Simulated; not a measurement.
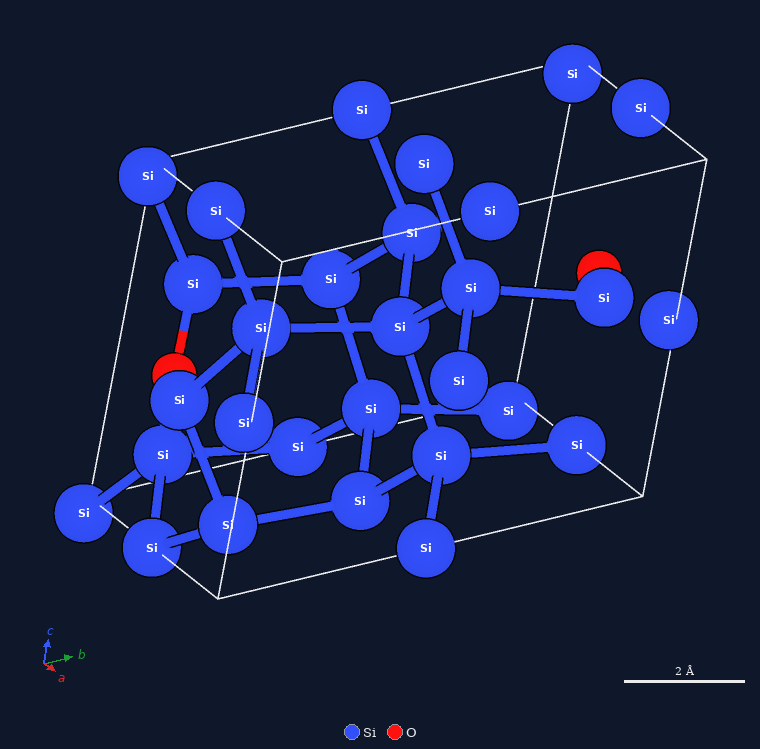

The structure as given in the input (ball-and-stick view of the cell of the calculation, seen slightly off an axis). Near neighbours in the crystal (not all of them lie inside the picture): Si has 4 Si at 2.32 to 2.38 Å; Si has 1 O at 1.66 to 1.67 Å and 3 Si at 2.32 to 2.33 Å; O has 2 Si at 1.66 to 1.67 Å.

## Molecular dynamics, with input and output: Si16O (part 1 of 5)

- system: Si16O (defect cell, 17 atoms in the cell)
- method: DFT PBE, scalar-relativistic, plane waves, PAW, PAW set soft_1, spin-polarised

It belongs to a series of runs on one base structure; here: dynamics from the start.

Input file:
```yaml
accuracy: low
crystal:
  lattice:
    - [0.0, 5.43, 5.43]
    - [5.43, 0.0, 5.43]
    - [5.43, 5.43, 0.0]
  atoms:
    - { symbol: Si, position: [0.05071352, -0.02613438, -0.0234894] }
    - { symbol: Si, position: [0.12785515, 0.11320803, 0.13169077] }
    - { symbol: Si, position: [-0.0537351, 0.00131564, 0.50632541] }
    - { symbol: Si, position: [0.08095756, 0.1255206, 0.61924259] }
    - { symbol: Si, position: [0.00392045, 0.4882331, 0.00250124] }
    - { symbol: Si, position: [0.14438381, 0.59978612, 0.12476254] }
    - { symbol: Si, position: [0.00699151, 0.48987677, 0.50081059] }
    - { symbol: Si, position: [0.11434222, 0.62830564, 0.62832545] }
    - { symbol: Si, position: [0.50365373, -0.00650314, 0.00466139] }
    - { symbol: Si, position: [0.67957791, 0.1068247, 0.09080267] }
    - { symbol: Si, position: [0.5499466, -0.02417875, 0.46128971] }
    - { symbol: Si, position: [0.57438917, 0.13477674, 0.63351976] }
    - { symbol: Si, position: [0.5199317, 0.47990234, 0.00029958] }
    - { symbol: Si, position: [0.62948636, 0.61880326, 0.12576255] }
    - { symbol: Si, position: [0.48976711, 0.50801382, 0.49989481] }
    - { symbol: Si, position: [0.63732406, 0.60980351, 0.62676621] }
    - { symbol: O, position: [0.31593523, 1.03645271, 0.44623074] }
magnetization:
  spin_polarized: true
basis:
  ecutwfc: 420.0
kpoints:
  mp_grid: { grid: [2, 2, 2] }
hamiltonian:
  xc: pbe
  pseudopotentials: { kind: paw, paw: { folder: soft_1 } }
scf:
  occupations: { method: fermi_dirac, width: 0.02 }
  lower_state_search: "off"
md:
  timestep: 1
  n_steps: 180
  ensemble: nve
  temperature: 1800.0
  initial_velocities: maxwell_boltzmann
  seed: 174208
```

Launch command:
```bash
dft run input.yaml --threads 1 --pin off --max-ram 3072MiB --backend cpu --events-out ev --progress --plain --runs-dir out
```

What the program printed:
```
Warning: md: disabling space-group detection — thermal motion breaks the input geometry's symmetry, so no spatial operation reduces the k-mesh or symmetrises the density; time reversal is kept, so that k and −k are solved as one point where they differ and the mesh holds both, and exact exchange and, on two spinor components, a DFT+U term hold to it where the run has them: on two components no moment then forms, and a state that bears one, which a typed moment (crystal.atoms[].spin; refused beside efield: under a hybrid functional) reaches, can lie lower, under hf by electronvolts; crystal.symmetry.detect: false (a key that needs symmetry detection or time reversal refuses this as the deck is read) with time_reversal: false beside it drops time reversal too
Engine: dft, aarch64-unknown-linux-gnu
Pseudopotentials: kind: paw
Pseudopotential: Si, paw, valence charge 4, recommended cutoff 420 eV (normal), [file]
Pseudopotential: O, paw, valence charge 6, recommended cutoff 420 eV (normal), [file]
Functional definition: PBE
  parameter kappa = 0.804
  parameter beta = 0.06672455060314922
  exchange = pbe_x(kappa = kappa, mu = beta*pi^2/3)
  correlation = pbe_c(beta = beta)
Crystal: 17 atoms, lattice volume = 320.206 Å³
Basis set: ecut = 420 eV, 6231 PW (Γ), exchange–correlation on 108×108×108 points (8 copies of the dense FFT grid, shifted against one another)
Bands: 52, of which v1, the nominal top of the filled ones, is band 35 counted from 1 (34 counted from 0)
Symmetry: 1 space group operations
k-points: 8
Non-local potential: Si, projectors of the file, l = 0: 2, l = 1: 2, l = 2: 1
Non-local potential: O, projectors of the file, l = 0: 2, l = 1: 2, l = 2: 1
PAW form: soft (Blöchl's): semilocal exchange-correlation on the pseudo side does not see the compensation charge
PAW one-centre angular grid: Si, 110 points (default); XC on 64 Gauss nodes
PAW one-centre angular grid: O, 110 points (default); XC on 64 Gauss nodes
Initial density: superposition of atomic densities (chi_scale 0.1, normalization cell, long waves kept (reshape's long-wave potential 0.49 eV rms))
Initial wavefunctions: pseudopotential atomic-orbital guess
Functional: x = pbe(κ = 0.804, μ = 0.2195149727645171), c = pbe(β = 0.06672455060314922)
SCF iter   1: F=—  HF=-10743.788315 eV  |F-HF|=—  |Δ(HF+E_count)|=         —  Δρ=3.64e-2 (↑3.64e-2 ↓3.64e-2)  dr2=2.84e1  dr2_m=0.00e0  M=0.000 μB ∫|m|=0.000 μB  β_m=0.30  ethr=3.10e-3  ⟨swp⟩=10.1  Hψ=2507  notcnv=0  defer=13
preconditioner: auto → Resta (q_TF=auto, 2.118 Å⁻¹)  ε∞=5.4  [insulator: Δε(μ)=0.061 eV  Ē_g=8.281 eV  σ=0.020 eV  W_gap=0.64  n_scr=58 (ndim 8)  ℏωp=17.4 eV  f_vac=0.000  D(μ)=3.92/eV (n_scr^D=14)  ε∞_Penn≈5.4]
spin=Collinear: Resta preconditioning applied to the charge; magnetization (m = ρ↑ − ρ↓) channel mixes plain (no charge-response kernel on spin).
SCF iter   2: F=—  HF=-10740.428757 eV  |F-HF|=—  |Δ(HF+E_count)|=    3.36e0  Δρ=2.03e-2 (↑2.03e-2 ↓2.03e-2)  dr2=6.05e0  dr2_m=0.00e0  M=0.000 μB ∫|m|=0.000 μB  β_m=0.36  ethr=3.10e-3  ⟨swp⟩=3.8  Hψ=973  notcnv=0  defer=77
SCF iter   3: F=—  HF=-10739.459064 eV  |F-HF|=—  |Δ(HF+E_count)|=   9.70e-1  Δρ=1.24e-2 (↑1.24e-2 ↓1.24e-2)  dr2=2.55e0  dr2_m=0.00e0  M=0.000 μB ∫|m|=0.000 μB  β_m=0.53  ethr=3.10e-3  ⟨swp⟩=2.4  Hψ=801  notcnv=0  defer=77
SCF iter   4: F=—  HF=-10730.525112 eV  |F-HF|=—  |Δ(HF+E_count)|=    8.93e0  Δρ=1.68e-2 (↑1.34e-2 ↓1.68e-2)  dr2=8.10e-1  dr2_m=5.68e-1  M=7.801 μB ∫|m|=7.801 μB  ethr=3.10e-3  ⟨swp⟩=3.2  Hψ=636  notcnv=0  defer=77
Mixer restart at iter 4: flushing history
SCF iter   5: F=—  HF=-10737.833195 eV  |F-HF|=—  |Δ(HF+E_count)|=         —  Δρ=1.39e-2 (↑1.36e-2 ↓1.39e-2)  dr2=9.32e-2  dr2_m=5.41e-1  M=0.222 μB ∫|m|=0.377 μB  β_m=0.53  ethr=1.16e-3  ⟨swp⟩=4.9  Hψ=1558  notcnv=0  defer=126
SCF iter   6: F=—  HF=-10738.609452 eV  |F-HF|=—  |Δ(HF+E_count)|=   7.76e-1  Δρ=7.23e-3 (↑6.47e-3 ↓7.23e-3)  dr2=2.89e-2  dr2_m=1.32e-1  M=0.001 μB ∫|m|=0.188 μB  β_m=0.77  ethr=1.33e-4  ⟨swp⟩=2.9  Hψ=1570  notcnv=0  defer=136
Mixer restart at iter 6: flushing history
SCF iter   7: F=—  HF=-10738.879973 eV  |F-HF|=—  |Δ(HF+E_count)|=         —  Δρ=2.38e-3 (↑2.38e-3 ↓2.38e-3)  dr2=6.05e-2  dr2_m=0.00e0  M=0.000 μB ∫|m|=0.000 μB  β_m=0.77  ethr=4.12e-5  ⟨swp⟩=7.0  Hψ=1397  notcnv=0  defer=75
SCF iter   8: F=—  HF=-10738.879055 eV  |F-HF|=—  |Δ(HF+E_count)|=   9.18e-4  Δρ=2.24e-3 (↑2.24e-3 ↓2.24e-3)  dr2=4.88e-2  dr2_m=0.00e0  M=0.000 μB ∫|m|=0.000 μB  β_m=0.59  ethr=4.12e-5  ⟨swp⟩=3.8  Hψ=1056  notcnv=0  defer=75
SCF iter   9: F=—  HF=-10738.867727 eV  |F-HF|=—  |Δ(HF+E_count)|=   1.13e-2  Δρ=1.48e-4 (↑1.48e-4 ↓1.48e-4)  dr2=4.20e-4  dr2_m=0.00e0  M=0.000 μB ∫|m|=0.000 μB  β_m=0.79  ethr=4.12e-5  ⟨swp⟩=2.8  Hψ=695  notcnv=0  defer=75
SCF iter  10: F=—  HF=-10738.868227 eV  |F-HF|=—  |Δ(HF+E_count)|=   5.00e-4  Δρ=2.36e-5 (↑2.36e-5 ↓2.36e-5)  dr2=1.36e-5  dr2_m=0.00e0  M=0.000 μB ∫|m|=0.000 μB  β_m=0.81  ethr=6.00e-7  ⟨swp⟩=2.0  Hψ=627  notcnv=0  defer=75
SCF iter  11: F=—  HF=-10738.868177 eV  |F-HF|=—  |Δ(HF+E_count)|=   4.97e-5  Δρ=7.03e-6 (↑7.03e-6 ↓7.03e-6)  dr2=8.12e-7  dr2_m=0.00e0  M=0.000 μB ∫|m|=0.000 μB  β_m=0.90  ethr=1.94e-8  ⟨swp⟩=2.2  Hψ=577  notcnv=0  defer=75
SCF iter  12: F=-10738.868177 eV  HF=-10738.868177 eV  |F-HF|=8.40e-9  |Δ(HF+E_count)|=   1.04e-7  Δρ=1.58e-6 (↑1.58e-6 ↓1.58e-6)  dr2=3.34e-8  dr2_m=0.00e0  M=0.000 μB ∫|m|=0.000 μB  ethr=1.43e-10  ⟨swp⟩=3.1  Hψ=1555  notcnv=0
SCF 1 converged in 12 iterations: F = -10738.868177 eV  dr2 = 3.34e-8
  greatest PAW one-centre occupation: 0.870 electrons in one spin orbital (limit 2), on the O atom at site 16 (counted from 0), in its partial waves of l = 0
md step     0: t =     0.00 fs  T =  1800.0 K  F+E_penalty+E_count = -10738.86817744 eV  E_kin = 3.722688 eV  conserved = -10735.14548947 eV  (12 SCF iters)
Initial density: handed on by an earlier stage of this run
Initial wavefunctions: those handed on with the density
iter 1 solved again at ethr=1.10e-5 eV; its pass at ethr=3.10e-3 eV (dr2=7.73e-3 eV) is discarded
SCF iter   1: F=—  HF=-10738.840604 eV  |F-HF|=—  |Δ(HF+E_count)|=         —  Δρ=9.03e-4 (↑9.03e-4 ↓9.03e-4)  dr2=9.37e-3  dr2_m=0.00e0  M=0.000 μB ∫|m|=0.000 μB  β_m=0.30  ethr=1.10e-5  ⟨swp⟩=5.9  Hψ=2188  notcnv=0  defer=9
preconditioner: auto → Resta (q_TF=auto, 2.118 Å⁻¹)  ε∞=5.5  [insulator: Δε(μ)=0.473 eV  Ē_g=8.080 eV  σ=0.020 eV  W_gap=1.00  n_scr=58 (ndim 8)  ℏωp=17.1 eV  f_vac=0.000  D(μ)=0.00/eV (n_scr^D=0)  ε∞_Penn≈5.5]
spin=Collinear: Resta preconditioning applied to the charge; magnetization (m = ρ↑ − ρ↓) channel mixes plain (no charge-response kernel on spin).
SCF iter   2: F=—  HF=-10738.839195 eV  |F-HF|=—  |Δ(HF+E_count)|=   1.41e-3  Δρ=5.48e-4 (↑5.48e-4 ↓5.48e-4)  dr2=3.16e-3  dr2_m=0.00e0  M=0.000 μB ∫|m|=0.000 μB  β_m=0.48  ethr=1.10e-5  ⟨swp⟩=3.5  Hψ=594  notcnv=0  defer=2
SCF iter   3: F=—  HF=-10738.838623 eV  |F-HF|=—  |Δ(HF+E_count)|=   5.73e-4  Δρ=1.99e-4 (↑1.99e-4 ↓1.99e-4)  dr2=3.24e-4  dr2_m=0.00e0  M=0.000 μB ∫|m|=0.000 μB  β_m=0.52  ethr=4.51e-6  ⟨swp⟩=2.0  Hψ=720  notcnv=0  defer=2
SCF iter   4: F=—  HF=-10738.838590 eV  |F-HF|=—  |Δ(HF+E_count)|=   3.25e-5  Δρ=4.36e-5 (↑4.36e-5 ↓4.36e-5)  dr2=2.05e-5  dr2_m=0.00e0  M=0.000 μB ∫|m|=0.000 μB  β_m=0.70  ethr=4.63e-7  ⟨swp⟩=2.0  Hψ=647  notcnv=0  defer=2
SCF iter   5: F=—  HF=-10738.838555 eV  |F-HF|=—  |Δ(HF+E_count)|=   3.51e-5  Δρ=6.87e-6 (↑6.87e-6 ↓6.87e-6)  dr2=7.43e-7  dr2_m=0.00e0  M=0.000 μB ∫|m|=0.000 μB  β_m=0.85  ethr=2.93e-8  ⟨swp⟩=2.6  Hψ=674  notcnv=0  defer=2
SCF iter   6: F=-10738.838555 eV  HF=-10738.838555 eV  |F-HF|=2.08e-8  |Δ(HF+E_count)|=   2.98e-7  Δρ=1.46e-6 (↑1.46e-6 ↓1.46e-6)  dr2=3.81e-8  dr2_m=0.00e0  M=0.000 μB ∫|m|=0.000 μB  ethr=1.43e-10  ⟨swp⟩=5.0  Hψ=1334  notcnv=0
SCF 2 converged in 6 iterations: F = -10738.838555 eV  dr2 = 3.81e-8
md step     1: t =     1.00 fs  T =  1785.6 K  F+E_penalty+E_count = -10738.83855528 eV  E_kin = 3.692914 eV  conserved = -10735.14564094 eV  (6 SCF iters)
[... from here on the SCF iterations and repeated set-up lines of each step are left out, up to the last step ...]
md step     2: t =     2.00 fs  T =  1741.6 K  F+E_penalty+E_count = -10738.74733418 eV  E_kin = 3.601857 eV  conserved = -10735.14547719 eV  (6 SCF iters)
md step     3: t =     3.00 fs  T =  1669.8 K  F+E_penalty+E_count = -10738.59831462 eV  E_kin = 3.453396 eV  conserved = -10735.14491842 eV  (6 SCF iters)
md step     4: t =     4.00 fs  T =  1575.0 K  F+E_penalty+E_count = -10738.40138571 eV  E_kin = 3.257436 eV  conserved = -10735.14394991 eV  (6 SCF iters)
md step     5: t =     5.00 fs  T =  1465.0 K  F+E_penalty+E_count = -10738.17255585 eV  E_kin = 3.029884 eV  conserved = -10735.14267212 eV  (6 SCF iters)
md step     6: t =     6.00 fs  T =  1349.5 K  F+E_penalty+E_count = -10737.93224482 eV  E_kin = 2.790925 eV  conserved = -10735.14131972 eV  (6 SCF iters)
md step     7: t =     7.00 fs  T =  1238.5 K  F+E_penalty+E_count = -10737.70163113 eV  E_kin = 2.561419 eV  conserved = -10735.14021194 eV  (6 SCF iters)
md step     8: t =     8.00 fs  T =  1140.3 K  F+E_penalty+E_count = -10737.49789044 eV  E_kin = 2.358267 eV  conserved = -10735.13962335 eV  (6 SCF iters)
md step     9: t =     9.00 fs  T =  1059.1 K  F+E_penalty+E_count = -10737.33013877 eV  E_kin = 2.190485 eV  conserved = -10735.13965346 eV  (6 SCF iters)
md step    10: t =    10.00 fs  T =   995.0 K  F+E_penalty+E_count = -10737.19798431 eV  E_kin = 2.057811 eV  conserved = -10735.14017343 eV  (6 SCF iters)
md step    11: t =    11.00 fs  T =   944.1 K  F+E_penalty+E_count = -10737.09343660 eV  E_kin = 1.952541 eV  conserved = -10735.14089577 eV  (6 SCF iters)
md step    12: t =    12.00 fs  T =   901.1 K  F+E_penalty+E_count = -10737.00510294 eV  E_kin = 1.863573 eV  conserved = -10735.14153015 eV  (6 SCF iters)
md step    13: t =    13.00 fs  T =   861.0 K  F+E_penalty+E_count = -10736.92254978 eV  E_kin = 1.780653 eV  conserved = -10735.14189647 eV  (6 SCF iters)
md step    14: t =    14.00 fs  T =   820.6 K  F+E_penalty+E_count = -10736.83916464 eV  E_kin = 1.697217 eV  conserved = -10735.14194778 eV  (6 SCF iters)
md step    15: t =    15.00 fs  T =   779.1 K  F+E_penalty+E_count = -10736.75307144 eV  E_kin = 1.611341 eV  conserved = -10735.14173092 eV  (6 SCF iters)
md step    16: t =    16.00 fs  T =   737.5 K  F+E_penalty+E_count = -10736.66658891 eV  E_kin = 1.525256 eV  conserved = -10735.14133300 eV  (6 SCF iters)
md step    17: t =    17.00 fs  T =   698.3 K  F+E_penalty+E_count = -10736.58499300 eV  E_kin = 1.444147 eV  conserved = -10735.14084577 eV  (6 SCF iters)
md step    18: t =    18.00 fs  T =   664.7 K  F+E_penalty+E_count = -10736.51514464 eV  E_kin = 1.374795 eV  conserved = -10735.14034997 eV  (6 SCF iters)
md step    19: t =    19.00 fs  T =   640.3 K  F+E_penalty+E_count = -10736.46422452 eV  E_kin = 1.324310 eV  conserved = -10735.13991494 eV  (6 SCF iters)
md step    20: t =    20.00 fs  T =   628.1 K  F+E_penalty+E_count = -10736.43861219 eV  E_kin = 1.299011 eV  conserved = -10735.13960073 eV  (6 SCF iters)
md step    21: t =    21.00 fs  T =   630.2 K  F+E_penalty+E_count = -10736.44291116 eV  E_kin = 1.303457 eV  conserved = -10735.13945410 eV  (6 SCF iters)
md step    22: t =    22.00 fs  T =   647.8 K  F+E_penalty+E_count = -10736.47919102 eV  E_kin = 1.339691 eV  conserved = -10735.13949958 eV  (6 SCF iters)
md step    23: t =    23.00 fs  T =   680.2 K  F+E_penalty+E_count = -10736.54658398 eV  E_kin = 1.406853 eV  conserved = -10735.13973122 eV  (6 SCF iters)
md step    24: t =    24.00 fs  T =   725.9 K  F+E_penalty+E_count = -10736.64135735 eV  E_kin = 1.501247 eV  conserved = -10735.14011073 eV  (6 SCF iters)
md step    25: t =    25.00 fs  T =   781.8 K  F+E_penalty+E_count = -10736.75747054 eV  E_kin = 1.616893 eV  conserved = -10735.14057732 eV  (6 SCF iters)
md step    26: t =    26.00 fs  T =   844.4 K  F+E_penalty+E_count = -10736.88747658 eV  E_kin = 1.746412 eV  conserved = -10735.14106425 eV  (6 SCF iters)
md step    27: t =    27.00 fs  T =   910.0 K  F+E_penalty+E_count = -10737.02353050 eV  E_kin = 1.882016 eV  conserved = -10735.14151476 eV  (6 SCF iters)
md step    28: t =    28.00 fs  T =   975.0 K  F+E_penalty+E_count = -10737.15826716 eV  E_kin = 2.016376 eV  conserved = -10735.14189163 eV  (6 SCF iters)
md step    29: t =    29.00 fs  T =  1036.3 K  F+E_penalty+E_count = -10737.28539768 eV  E_kin = 2.143219 eV  conserved = -10735.14217875 eV  (6 SCF iters)
md step    30: t =    30.00 fs  T =  1091.6 K  F+E_penalty+E_count = -10737.39998903 eV  E_kin = 2.257612 eV  conserved = -10735.14237732 eV  (6 SCF iters)
md step    31: t =    31.00 fs  T =  1139.2 K  F+E_penalty+E_count = -10737.49848121 eV  E_kin = 2.355982 eV  conserved = -10735.14249953 eV  (6 SCF iters)
md step    32: t =    32.00 fs  T =  1177.8 K  F+E_penalty+E_count = -10737.57853672 eV  E_kin = 2.435975 eV  conserved = -10735.14256196 eV  (6 SCF iters)
md step    33: t =    33.00 fs  T =  1207.0 K  F+E_penalty+E_count = -10737.63881452 eV  E_kin = 2.496234 eV  conserved = -10735.14258091 eV  (6 SCF iters)
md step    34: t =    34.00 fs  T =  1226.3 K  F+E_penalty+E_count = -10737.67873778 eV  E_kin = 2.536168 eV  conserved = -10735.14256935 eV  (6 SCF iters)
md step    35: t =    35.00 fs  T =  1235.8 K  F+E_penalty+E_count = -10737.69829863 eV  E_kin = 2.555763 eV  conserved = -10735.14253597 eV  (6 SCF iters)
md step    36: t =    36.00 fs  T =  1235.6 K  F+E_penalty+E_count = -10737.69792154 eV  E_kin = 2.555436 eV  conserved = -10735.14248522 eV  (6 SCF iters)
md step    37: t =    37.00 fs  T =  1226.2 K  F+E_penalty+E_count = -10737.67839151 eV  E_kin = 2.535974 eV  conserved = -10735.14241708 eV  (6 SCF iters)
md step    38: t =    38.00 fs  T =  1208.1 K  F+E_penalty+E_count = -10737.64084129 eV  E_kin = 2.498513 eV  conserved = -10735.14232873 eV  (7 SCF iters)
md step    39: t =    39.00 fs  T =  1182.0 K  F+E_penalty+E_count = -10737.58677991 eV  E_kin = 2.444562 eV  conserved = -10735.14221748 eV  (6 SCF iters)
md step    40: t =    40.00 fs  T =  1148.9 K  F+E_penalty+E_count = -10737.51814323 eV  E_kin = 2.376067 eV  conserved = -10735.14207608 eV  (6 SCF iters)
md step    41: t =    41.00 fs  T =  1109.9 K  F+E_penalty+E_count = -10737.43737367 eV  E_kin = 2.295475 eV  conserved = -10735.14189881 eV  (6 SCF iters)
```

Time and hardware: the PBE dynamics run behind this (17 atoms in its input) took 20 min of wall time on one thread of Arm Neoverse V1, with a peak memory of 0.62 GiB. The host was shared, and the program was a development build.
